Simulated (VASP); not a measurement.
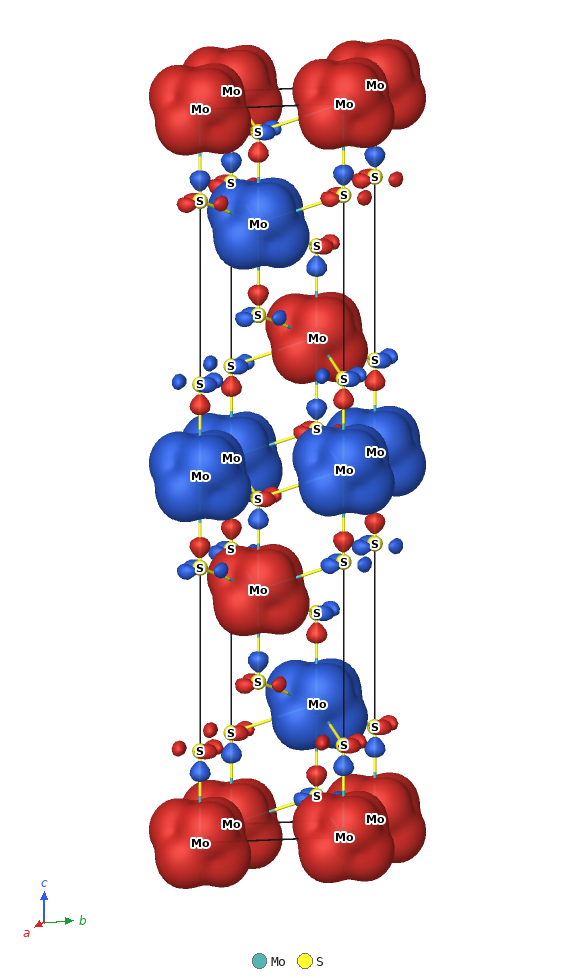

Figure 1: MoS$_{2}$. Isosurfaces of the spin density at +0.04 (red) and −0.04 e/Å³ (blue), seen slightly off an axis. Sticks mark near contacts.

Space group Fm-3m; a generated structure, not necessarily the stable one; built by placing these elements on a known structure type; computed pressure about 5 GPa in this cell; spin-polarised.

Theory: VASP 6.6.1, VASP Kohn-Sham DFT of a periodic cell, PBE, DFT+U, VASP PAW PBE potentials, recommended.

The density is the valence pseudo-density of a PAW calculation; it isn't the true density close to the nuclei.

```cif
data_structure
_symmetry_space_group_name_H-M 'P 1'
_symmetry_Int_Tables_number 1
_cell_length_a 4.2369
_cell_length_b 4.2369
_cell_length_c 20.7566
_cell_angle_alpha 90.000
_cell_angle_beta 90.000
_cell_angle_gamma 120.000
_cell_volume 322.69
loop_
_atom_site_label
_atom_site_type_symbol
_atom_site_fract_x
_atom_site_fract_y
_atom_site_fract_z
_atom_site_occupancy
Mo1 Mo 0.00000 0.00000 0.00000 1
Mo2 Mo 0.66667 0.33333 0.33333 1
Mo3 Mo 0.33333 0.66667 0.66667 1
Mo4 Mo 0.33333 0.66667 0.16667 1
Mo5 Mo 0.00000 0.00000 0.50000 1
Mo6 Mo 0.66667 0.33333 0.83333 1
S1 S 0.00000 0.00000 0.12500 1
S2 S 0.66667 0.33333 0.45833 1
S3 S 0.33333 0.66667 0.79167 1
S4 S 0.33333 0.66667 0.29167 1
S5 S 0.00000 0.00000 0.62500 1
S6 S 0.66667 0.33333 0.95833 1
S7 S 0.33333 0.66667 0.04167 1
S8 S 0.00000 0.00000 0.37500 1
S9 S 0.66667 0.33333 0.70833 1
S10 S 0.66667 0.33333 0.20833 1
S11 S 0.33333 0.66667 0.54167 1
S12 S 0.00000 0.00000 0.87500 1
```

Q: Where is the spin, and how is it ordered?

A: The spin density sits on Mo: +2.1 μB (×3) and −2.1 μB (×3) in one cell of 18 atoms, with smaller moments on S (±0.05 μB): antiferromagnetic in this solution, which needn't be the ground state, with some nearest magnetic neighbours parallel and some opposed. The cell of the calculation (6 atoms) carries 0.0 μB of net spin moment.

Timing: the PBE+U single point behind this (6 atoms in its input) took 3.7 min of wall time on one MPI rank of Intel Xeon 6975P-C (Granite Rapids). The command was `mpirun -np 1 vasp_std > vasp.out`. The host was shared with other jobs.
